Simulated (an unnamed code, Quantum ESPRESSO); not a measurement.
# 2H-WTe2, 1 layer: the energy at a withheld member of a series

Method. Quantum ESPRESSO 7.5, PBE, GBRV ultrasoft. Cell and atoms are first relaxed; each strained cell is then held and the atoms relax in it. A periodic run with 15 Å of vacuum in the starting cell gives the vacuum levels, and bands follow along a path. The series steps biaxial strain. Energies count from the lowest.

| biaxial strain | energy (eV) |
| --- | --- |
| -4 % | 0.1298 |
| -3 % | 0.0726 |
| -2 % | 0.0325 |
| -1 % | 0.0087 |
| 0 % | 0.0000 |
| 1 % | 0.0056 |
| 2 % | 0.0247 |
| 3 % | 0.0566 |

One more run was made and is withheld. What is the energy at 4 %?

**Fit.** The rows at 2 % and 3 % give a slope of (0.0566 − (0.0247))/(3 − (2)) = 0.0319, so a straight line gives 0.0885 eV. A parabola through these and the row at 1 % gives 0.1013 eV.

**The withheld run.** 0.1006 eV. The line misses by −0.0121 and the parabola by +0.0007 eV. The parabola does better.

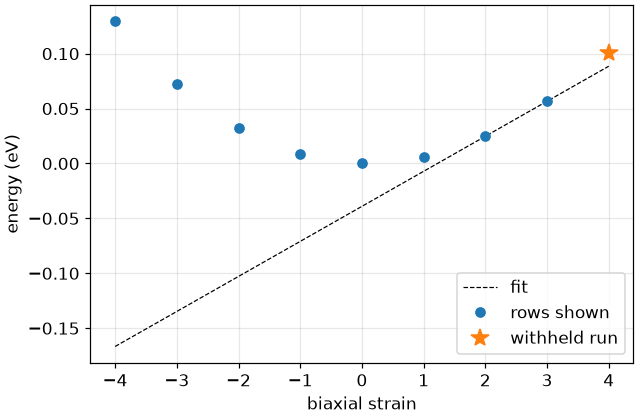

The rows shown, the fit and the withheld run.

Caveats: Semilocal gaps are too small; the 1×1 cell can't ripple over many cells under compression as a free sheet would. No spin-orbit coupling.

Measured cost of this study's runs, whether or not they are used above (PBE, Te2W, 3 atoms), all on 4 MPI ranks of Arm Neoverse V2, shared host:

| program | run | k-mesh | cutoff | runs | wall time |
| --- | --- | --- | --- | --- | --- |
| Quantum ESPRESSO's pw.x | relaxation of atoms | 12×12×1 | 50 Ry | 9 | 22 to 83 s each |
| Quantum ESPRESSO's pw.x | SCF | 12×12×1 | 40 Ry | 9 | 14 to 15 s each |
| Quantum ESPRESSO's pp.x | post-processing | – | – | 9 | 0.98 to 1 s each |
| Quantum ESPRESSO's pw.x | bands at fixed density | – | 40 Ry | 9 | 14 to 16 s each |

Each time is that of one step. Some steps read the files of earlier runs, which need not all be listed here.
